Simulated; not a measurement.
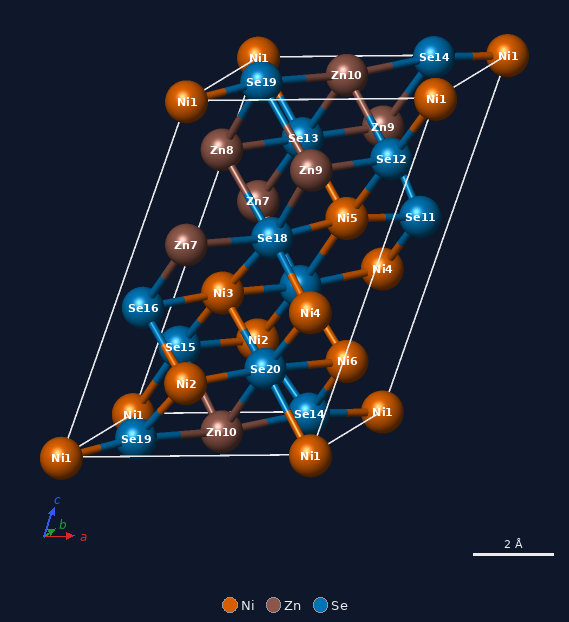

Figure 1. The input geometry (ball-and-stick view of the cell of the calculation, seen at an oblique angle; atoms are numbered from 1 in the order of the input). An atom can appear more than once, as a periodic image. Near neighbours in the periodic cell (some may lie outside the picture): Ni has 6 Se at 2.38 to 2.69 Å; Zn has 6 Se at 2.56 to 2.76 Å; Se has 3 Ni at 2.38 to 2.47 Å and 3 Zn at 2.69 to 2.76 Å; Se has 2 Ni at 2.53 to 2.55 Å and 4 Zn at 2.56 to 2.61 Å; Se has 5 Ni at 2.43 to 2.69 Å and 1 Zn at 2.62 to 2.66 Å.

# Run report: Zn2Ni3Se5, density-of-states calculation (part 1 of 3)

System: Zn2Ni3Se5 (20 atoms in the cell).
Method: DFT PBE, scalar-relativistic, plane waves, PAW, spin-polarised.

The structure was built on a prototype by a generator; it need not be a known phase. It belongs to a series of runs on one base structure; here: elements placed on the rock salt lattice at random, relaxed in part. Figures and captions count atoms from 1; the log counts them from 0 in places.

### Log
```
Warning: the band count 174 (scf.n_extra_bands) hosts the net moment |M| = 12.0000 μB (N_el = 316) but caps the reachable moment at 2·n_bands − N_el = 32.0000 μB, below the 197 bands that the automatic rule leaves for it — a moment growing past the seed, or the majority channel's smearing tail, pins there with fewer empty majority states than that count leaves; raise or omit scf.n_extra_bands unless the cap is intended
scf.n_extra_bands = 16 over 158 filled bands (N_el = 316.0): the run solves 174 bands
Engine: dft, aarch64-unknown-linux-gnu
Pseudopotentials: kind: paw
Pseudopotential: Ni, paw, valence charge 18, recommended cutoff 420 eV (normal), Ni.paw
Pseudopotential: Zn, paw, valence charge 12, recommended cutoff 420 eV (normal), Zn.paw
Pseudopotential: Se, paw, valence charge 16, recommended cutoff 420 eV (normal), Se.paw
Functional definition: PBE
  parameter kappa = 0.804
  parameter beta = 0.06672455060314922
  exchange = pbe_x(kappa = kappa, mu = beta*pi^2/3)
  correlation = pbe_c(beta = beta)
Crystal: 20 atoms, lattice volume = 336.691 Å³
Basis set: ecut = 420 eV, 6591 PW (Γ), exchange–correlation on 90×90×144 points (8 copies of the dense FFT grid, shifted against one another)
Bands: 174, of which v1, the nominal top of the filled ones, is band 158 counted from 1 (157 counted from 0)
Symmetry: 1 space group operations
Space group: P1 (ITA 1), of the structure as read, at distance tolerance 7.0e-5 Å
Magnetic group: BNS 1.1 (UNI 1), of the structure as read, at distance tolerance 7.0e-5 Å
k-points: 10 of 18 (time reversal used)
Non-local potential: Ni, projectors of the file, l = 0: 3, l = 1: 2, l = 2: 3, l = 3: 1
Non-local potential: Zn, projectors of the file, l = 0: 2, l = 1: 2, l = 2: 3, l = 3: 1
Non-local potential: Se, projectors of the file, l = 0: 2, l = 1: 2, l = 2: 3, l = 3: 1
PAW form: soft (Blöchl's): semilocal exchange-correlation on the pseudo side does not see the compensation charge
PAW one-centre angular grid: Ni, 590 points (default); XC on 64 Gauss nodes
PAW one-centre angular grid: Zn, 590 points (default); XC on 64 Gauss nodes
PAW one-centre angular grid: Se, 590 points (default); XC on 64 Gauss nodes
Initial density: superposition of atomic densities (chi_scale 0.1, normalization cell, long waves kept (reshape's long-wave potential 0.68 eV rms))
Starting moments: Σ|m| = 12 μB on 6 of 20 sites
Initial wavefunctions: pseudopotential atomic-orbital guess
Functional: x = pbe(κ = 0.804, μ = 0.2195149727645171), c = pbe(β = 0.06672455060314922)
SCF iter   1: F=—  HF=-103010.318803 eV  |F-HF|=—  |Δ(HF+E_count)|=         —  Δρ=1.22e-1 (↑5.80e-2 ↓1.22e-1)  dr2=3.90e1  dr2_m=2.20e1  M=3.505 μB ∫|m|=4.087 μB  β_m=0.30  ethr=3.10e-3  ⟨swp⟩=6.0  Hψ=12633  notcnv=0
preconditioner: auto → Kerker (q_TF=auto, 2.700 Å⁻¹)  [metal: Δε(μ)=0.011 eV  Ē_g=7.870 eV  σ=0.020 eV  W_gap=0.30  n_scr=110 (ndim 8)  ℏωp=26.2 eV  f_vac=0.000  D(μ)=12.94/eV (n_scr^D=102)]
spin=Collinear: Kerker preconditioning applied to the charge; magnetization (m = ρ↑ − ρ↓) channel mixes plain (no charge-response kernel on spin).
SCF iter   2: F=—  HF=-103009.099657 eV  |F-HF|=—  |Δ(HF+E_count)|=    1.22e0  Δρ=8.17e-2 (↑8.17e-2 ↓7.25e-2)  dr2=2.03e1  dr2_m=1.30e1  M=5.806 μB ∫|m|=6.193 μB  β_m=0.30  ethr=3.10e-3  ⟨swp⟩=3.0  Hψ=7510  notcnv=0  defer=139
Mixer restart at iter 2: flushing history
spin-set hold released at iteration 2 (the charge has settled, or the pull on large starting moments outlasts its swing): the magnetisation degrees of freedom join the quasi-Newton model from the next iteration; the mixer history was flushed
SCF iter   3: F=—  HF=-103010.801759 eV  |F-HF|=—  |Δ(HF+E_count)|=    1.70e0  Δρ=1.05e-1 (↑6.02e-2 ↓1.05e-1)  dr2=4.52e1  dr2_m=1.41e1  M=3.378 μB ∫|m|=4.330 μB  β_m=0.33  ethr=3.10e-3  ⟨swp⟩=3.0  Hψ=7372  notcnv=0  defer=150
SCF iter   4: F=—  HF=-103010.733772 eV  |F-HF|=—  |Δ(HF+E_count)|=   6.80e-2  Δρ=9.06e-2 (↑5.89e-2 ↓9.06e-2)  dr2=3.83e1  dr2_m=7.13e0  M=4.552 μB ∫|m|=4.841 μB  β_m=0.06  ethr=3.10e-3  ⟨swp⟩=3.0  Hψ=7801  notcnv=0  defer=137
SCF iter   5: F=—  HF=-103009.324572 eV  |F-HF|=—  |Δ(HF+E_count)|=    1.41e0  Δρ=4.76e-2 (↑3.51e-2 ↓4.76e-2)  dr2=4.61e0  dr2_m=5.01e0  M=3.663 μB ∫|m|=4.050 μB  β_m=0.19  ethr=3.10e-3  ⟨swp⟩=2.8  Hψ=4386  notcnv=0  defer=137
SCF iter   6: F=—  HF=-103010.120829 eV  |F-HF|=—  |Δ(HF+E_count)|=   7.96e-1  Δρ=3.72e-2 (↑3.58e-2 ↓3.72e-2)  dr2=1.28e1  dr2_m=4.36e-1  M=2.825 μB ∫|m|=2.997 μB  β_m=0.16  ethr=1.46e-3  ⟨swp⟩=3.0  Hψ=5065  notcnv=0  defer=147
SCF iter   7: F=—  HF=-103009.635522 eV  |F-HF|=—  |Δ(HF+E_count)|=   4.85e-1  Δρ=1.72e-2 (↑1.72e-2 ↓1.61e-2)  dr2=2.33e0  dr2_m=1.05e-1  M=1.899 μB ∫|m|=2.095 μB  β_m=0.39  ethr=1.46e-3  ⟨swp⟩=2.0  Hψ=3901  notcnv=0  defer=147
SCF iter   8: F=—  HF=-103009.554334 eV  |F-HF|=—  |Δ(HF+E_count)|=   8.12e-2  Δρ=6.29e-3 (↑5.03e-3 ↓6.29e-3)  dr2=1.51e-1  dr2_m=5.64e-2  M=1.448 μB ∫|m|=1.650 μB  β_m=0.66  ethr=7.39e-4  ⟨swp⟩=2.6  Hψ=4634  notcnv=0  defer=163
SCF iter   9: F=—  HF=-103009.648267 eV  |F-HF|=—  |Δ(HF+E_count)|=   9.39e-2  Δρ=8.47e-3 (↑8.47e-3 ↓7.15e-3)  dr2=6.36e-1  dr2_m=3.40e-2  M=1.147 μB ∫|m|=1.307 μB  β_m=0.66  ethr=4.79e-5  ⟨swp⟩=3.0  Hψ=5688  notcnv=0  defer=163
SCF iter  10: F=—  HF=-103009.766992 eV  |F-HF|=—  |Δ(HF+E_count)|=   1.19e-1  Δρ=1.79e-2 (↑1.62e-2 ↓1.79e-2)  dr2=3.69e0  dr2_m=2.80e-2  M=0.930 μB ∫|m|=1.144 μB  β_m=0.44  ethr=4.79e-5  ⟨swp⟩=3.0  Hψ=6769  notcnv=0  defer=163  recentre
SCF iter  11: F=—  HF=-103009.646888 eV  |F-HF|=—  |Δ(HF+E_count)|=   1.20e-1  Δρ=4.01e-3 (↑3.53e-3 ↓4.01e-3)  dr2=1.38e-1  dr2_m=9.81e-3  M=0.886 μB ∫|m|=1.146 μB  β_m=0.44  ethr=4.79e-5  ⟨swp⟩=3.0  Hψ=7185  notcnv=0  defer=163
SCF iter  12: F=—  HF=-103009.649888 eV  |F-HF|=—  |Δ(HF+E_count)|=   3.00e-3  Δρ=3.36e-3 (↑2.82e-3 ↓3.36e-3)  dr2=1.09e-1  dr2_m=1.56e-3  M=0.744 μB ∫|m|=1.080 μB  β_m=0.35  ethr=4.36e-5  ⟨swp⟩=2.0  Hψ=4322  notcnv=0  defer=163
SCF iter  13: F=—  HF=-103009.645952 eV  |F-HF|=—  |Δ(HF+E_count)|=   3.94e-3  Δρ=1.35e-3 (↑8.76e-4 ↓1.35e-3)  dr2=1.18e-2  dr2_m=1.20e-3  M=0.711 μB ∫|m|=1.062 μB  β_m=0.41  ethr=3.44e-5  ⟨swp⟩=2.0  Hψ=3620  notcnv=0  defer=163
SCF iter  14: F=—  HF=-103009.646148 eV  |F-HF|=—  |Δ(HF+E_count)|=   1.96e-4  Δρ=1.07e-3 (↑7.72e-4 ↓1.07e-3)  dr2=5.58e-3  dr2_m=8.81e-4  M=0.700 μB ∫|m|=1.045 μB  β_m=0.51  ethr=3.72e-6  ⟨swp⟩=2.0  Hψ=4028  notcnv=0  defer=163
SCF iter  15: F=—  HF=-103009.647055 eV  |F-HF|=—  |Δ(HF+E_count)|=   9.07e-4  Δρ=1.33e-3 (↑1.07e-3 ↓1.33e-3)  dr2=1.47e-2  dr2_m=7.90e-4  M=0.676 μB ∫|m|=1.016 μB  β_m=0.48  ethr=1.77e-6  ⟨swp⟩=2.0  Hψ=6411  notcnv=0  defer=163
SCF iter  16: F=—  HF=-103009.648981 eV  |F-HF|=—  |Δ(HF+E_count)|=   1.93e-3  Δρ=2.22e-3 (↑2.22e-3 ↓1.57e-3)  dr2=3.98e-2  dr2_m=7.10e-4  M=0.648 μB ∫|m|=0.989 μB  β_m=0.24  ethr=1.77e-6  ⟨swp⟩=2.0  Hψ=6534  notcnv=0  defer=163  recentre
SCF iter  17: F=—  HF=-103009.647325 eV  |F-HF|=—  |Δ(HF+E_count)|=   1.66e-3  Δρ=8.71e-4 (↑4.70e-4 ↓8.71e-4)  dr2=2.40e-3  dr2_m=9.39e-4  M=0.612 μB ∫|m|=0.948 μB  β_m=0.43  ethr=1.77e-6  ⟨swp⟩=2.0  Hψ=6460  notcnv=0  defer=163
SCF iter  18: F=—  HF=-103009.648088 eV  |F-HF|=—  |Δ(HF+E_count)|=   7.63e-4  Δρ=1.09e-3 (↑8.96e-4 ↓1.09e-3)  dr2=7.51e-3  dr2_m=1.08e-3  M=0.551 μB ∫|m|=0.878 μB  β_m=0.28  ethr=7.60e-7  ⟨swp⟩=2.0  Hψ=5305  notcnv=0  defer=163  recentre
SCF iter  19: F=—  HF=-103009.647822 eV  |F-HF|=—  |Δ(HF+E_count)|=   2.66e-4  Δρ=7.95e-4 (↑7.95e-4 ↓6.58e-4)  dr2=1.47e-3  dr2_m=1.24e-3  M=0.537 μB ∫|m|=0.871 μB  β_m=0.66  ethr=7.60e-7  ⟨swp⟩=2.0  Hψ=6383  notcnv=0  defer=163
SCF iter  20: F=—  HF=-103009.648433 eV  |F-HF|=—  |Δ(HF+E_count)|=   6.11e-4  Δρ=1.13e-3 (↑1.13e-3 ↓1.12e-3)  dr2=1.17e-2  dr2_m=1.14e-3  M=0.515 μB ∫|m|=0.838 μB  β_m=0.36  ethr=4.65e-7  ⟨swp⟩=2.1  Hψ=6495  notcnv=0  defer=163  recentre
SCF iter  21: F=—  HF=-103009.648222 eV  |F-HF|=—  |Δ(HF+E_count)|=   2.11e-4  Δρ=7.80e-4 (↑7.80e-4 ↓5.61e-4)  dr2=1.21e-3  dr2_m=1.12e-3  M=0.493 μB ∫|m|=0.816 μB  β_m=0.92  ethr=4.65e-7  ⟨swp⟩=2.0  Hψ=6393  notcnv=0  defer=163
SCF iter  22: F=—  HF=-103009.649515 eV  |F-HF|=—  |Δ(HF+E_count)|=   1.29e-3  Δρ=1.54e-3 (↑1.39e-3 ↓1.54e-3)  dr2=2.07e-2  dr2_m=1.12e-3  M=0.451 μB ∫|m|=0.756 μB  β_m=0.62  ethr=3.81e-7  ⟨swp⟩=2.0  Hψ=6607  notcnv=0  defer=163  recentre
SCF iter  23: F=—  HF=-103009.648844 eV  |F-HF|=—  |Δ(HF+E_count)|=   6.71e-4  Δρ=8.96e-4 (↑8.96e-4 ↓5.62e-4)  dr2=2.39e-3  dr2_m=1.08e-3  M=0.434 μB ∫|m|=0.736 μB  β_m=0.16  ethr=3.81e-7  ⟨swp⟩=2.0  Hψ=6626  notcnv=0  defer=163
SCF iter  24: F=—  HF=-103009.649226 eV  |F-HF|=—  |Δ(HF+E_count)|=   3.82e-4  Δρ=8.22e-4 (↑5.32e-4 ↓8.22e-4)  dr2=2.08e-3  dr2_m=9.13e-4  M=0.399 μB ∫|m|=0.675 μB  β_m=0.16  ethr=3.81e-7  ⟨swp⟩=2.0  Hψ=4781  notcnv=0  defer=163
SCF iter  25: F=—  HF=-103009.649865 eV  |F-HF|=—  |Δ(HF+E_count)|=   6.39e-4  Δρ=5.63e-4 (↑4.96e-4 ↓5.63e-4)  dr2=2.72e-4  dr2_m=7.30e-4  M=0.295 μB ∫|m|=0.534 μB  β_m=0.78  ethr=3.81e-7  ⟨swp⟩=2.0  Hψ=6416  notcnv=0  defer=163
SCF iter  26: F=—  HF=-103009.650559 eV  |F-HF|=—  |Δ(HF+E_count)|=   6.94e-4  Δρ=7.85e-4 (↑4.92e-4 ↓7.85e-4)  dr2=2.46e-3  dr2_m=6.28e-4  M=0.226 μB ∫|m|=0.433 μB  β_m=0.89  ethr=8.62e-8  ⟨swp⟩=2.0  Hψ=6630  notcnv=0  defer=163  recentre
SCF iter  27: F=—  HF=-103009.650796 eV  |F-HF|=—  |Δ(HF+E_count)|=   2.37e-4  Δρ=8.69e-4 (↑8.69e-4 ↓4.69e-4)  dr2=3.79e-3  dr2_m=4.74e-4  M=0.207 μB ∫|m|=0.397 μB  β_m=0.21  ethr=8.62e-8  ⟨swp⟩=2.0  Hψ=6707  notcnv=0  defer=163
SCF iter  28: F=—  HF=-103009.650956 eV  |F-HF|=—  |Δ(HF+E_count)|=   1.60e-4  Δρ=6.75e-4 (↑3.22e-4 ↓6.75e-4)  dr2=2.25e-3  dr2_m=3.43e-4  M=0.161 μB ∫|m|=0.313 μB  β_m=0.60  ethr=8.62e-8  ⟨swp⟩=2.1  Hψ=6701  notcnv=0  defer=162
SCF iter  29: F=—  HF=-103009.651217 eV  |F-HF|=—  |Δ(HF+E_count)|=   2.61e-4  Δρ=9.91e-4 (↑7.69e-4 ↓9.91e-4)  dr2=8.46e-3  dr2_m=4.14e-4  M=0.121 μB ∫|m|=0.226 μB  β_m=0.57  ethr=8.62e-8  ⟨swp⟩=2.0  Hψ=6727  notcnv=0  defer=162  recentre
SCF iter  30: F=—  HF=-103009.651051 eV  |F-HF|=—  |Δ(HF+E_count)|=   1.66e-4  Δρ=5.29e-4 (↑4.15e-4 ↓5.29e-4)  dr2=1.95e-3  dr2_m=2.59e-4  M=0.144 μB ∫|m|=0.257 μB  β_m=0.79  ethr=8.62e-8  ⟨swp⟩=2.0  Hψ=6644  notcnv=0  defer=162
SCF iter  31: F=—  HF=-103009.650996 eV  |F-HF|=—  |Δ(HF+E_count)|=   5.53e-5  Δρ=4.83e-4 (↑4.83e-4 ↓4.38e-4)  dr2=1.36e-3  dr2_m=2.50e-4  M=0.195 μB ∫|m|=0.334 μB  β_m=0.64  ethr=8.62e-8  ⟨swp⟩=2.0  Hψ=6623  notcnv=0  defer=162
SCF iter  32: F=—  HF=-103009.651277 eV  |F-HF|=—  |Δ(HF+E_count)|=   2.81e-4  Δρ=7.53e-4 (↑7.53e-4 ↓6.92e-4)  dr2=5.53e-3  dr2_m=1.66e-4  M=0.185 μB ∫|m|=0.311 μB  β_m=0.15  ethr=8.62e-8  ⟨swp⟩=2.0  Hψ=6801  notcnv=0  defer=162  recentre
SCF iter  33: F=—  HF=-103009.651043 eV  |F-HF|=—  |Δ(HF+E_count)|=   2.34e-4  Δρ=2.79e-4 (↑2.79e-4 ↓1.53e-4)  dr2=1.24e-4  dr2_m=1.10e-4  M=0.183 μB ∫|m|=0.301 μB  β_m=0.26  ethr=8.62e-8  ⟨swp⟩=2.0  Hψ=6684  notcnv=0  defer=162
SCF iter  34: F=—  HF=-103009.651108 eV  |F-HF|=—  |Δ(HF+E_count)|=   6.44e-5  Δρ=1.82e-4 (↑1.74e-4 ↓1.82e-4)  dr2=1.38e-4  dr2_m=5.96e-5  M=0.156 μB ∫|m|=0.228 μB  β_m=0.35  ethr=3.92e-8  ⟨swp⟩=2.0  Hψ=6503  notcnv=0  defer=162
SCF iter  35: F=—  HF=-103009.651130 eV  |F-HF|=—  |Δ(HF+E_count)|=   2.23e-5  Δρ=1.59e-4 (↑1.16e-4 ↓1.59e-4)  dr2=1.53e-4  dr2_m=1.98e-5  M=0.171 μB ∫|m|=0.242 μB  β_m=0.33  ethr=3.92e-8  ⟨swp⟩=2.0  Hψ=5129  notcnv=0  defer=162
SCF iter  36: F=—  HF=-103009.651127 eV  |F-HF|=—  |Δ(HF+E_count)|=   3.27e-6  Δρ=1.12e-4 (↑1.12e-4 ↓7.99e-5)  dr2=7.31e-5  dr2_m=1.32e-5  M=0.175 μB ∫|m|=0.241 μB  β_m=0.39  ethr=3.92e-8  ⟨swp⟩=2.0  Hψ=3885  notcnv=0  defer=162
SCF iter  37: F=—  HF=-103009.651121 eV  |F-HF|=—  |Δ(HF+E_count)|=   5.34e-6  Δρ=9.19e-5 (↑7.74e-5 ↓9.19e-5)  dr2=6.27e-5  dr2_m=5.51e-6  M=0.176 μB ∫|m|=0.241 μB  β_m=0.44  ethr=2.31e-8  ⟨swp⟩=1.9  Hψ=3644  notcnv=0  defer=162
SCF iter  38: F=—  HF=-103009.651124 eV  |F-HF|=—  |Δ(HF+E_count)|=   2.58e-6  Δρ=7.97e-5 (↑7.97e-5 ↓6.95e-5)  dr2=6.05e-5  dr2_m=3.01e-6  M=0.179 μB ∫|m|=0.241 μB  β_m=0.50  ethr=1.98e-8  ⟨swp⟩=2.0  Hψ=3710  notcnv=0  defer=162
SCF iter  39: F=—  HF=-103009.651128 eV  |F-HF|=—  |Δ(HF+E_count)|=   4.12e-6  Δρ=1.08e-4 (↑1.08e-4 ↓9.94e-5)  dr2=1.33e-4  dr2_m=2.18e-6  M=0.180 μB ∫|m|=0.241 μB  β_m=0.39  ethr=1.91e-8  ⟨swp⟩=2.0  Hψ=3845  notcnv=0  defer=162
SCF iter  40: F=—  HF=-103009.651128 eV  |F-HF|=—  |Δ(HF+E_count)|=   1.96e-8  Δρ=9.14e-5 (↑7.77e-5 ↓9.14e-5)  dr2=7.80e-5  dr2_m=1.16e-6  M=0.180 μB ∫|m|=0.241 μB  β_m=0.28  ethr=1.91e-8  ⟨swp⟩=2.0  Hψ=5845  notcnv=0  defer=162
SCF iter  41: F=—  HF=-103009.651125 eV  |F-HF|=—  |Δ(HF+E_count)|=   2.80e-6  Δρ=3.36e-5 (↑2.79e-5 ↓3.36e-5)  dr2=9.95e-6  dr2_m=4.99e-7  M=0.180 μB ∫|m|=0.240 μB  β_m=0.25  ethr=1.91e-8  ⟨swp⟩=2.0  Hψ=3628  notcnv=0  defer=162
SCF iter  42: F=—  HF=-103009.651125 eV  |F-HF|=—  |Δ(HF+E_count)|=   3.54e-7  Δρ=1.88e-5 (↑1.88e-5 ↓1.13e-5)  dr2=2.06e-6  dr2_m=3.61e-7  M=0.180 μB ∫|m|=0.240 μB  β_m=0.34  ethr=3.15e-9  ⟨swp⟩=1.8  Hψ=3453  notcnv=0  defer=162
SCF iter  43: F=—  HF=-103009.651125 eV  |F-HF|=—  |Δ(HF+E_count)|=   4.11e-8  Δρ=1.27e-5 (↑1.22e-5 ↓1.27e-5)  dr2=1.03e-6  dr2_m=2.58e-7  M=0.180 μB ∫|m|=0.240 μB  β_m=0.50  ethr=6.53e-10  ⟨swp⟩=2.0  Hψ=3664  notcnv=0  defer=162
```

Run time: the PBE single point behind this (20 atoms in its input) needed 4.7 min (wall time) on 4 threads of Arm Neoverse V1, with a peak memory of 2 GiB. The command was `dft run input.yaml --threads 4 --pin off --max-ram 9216MiB --backend cpu --events-out ev --progress --plain --runs-dir out`. The machine was shared, and the program was a development build.
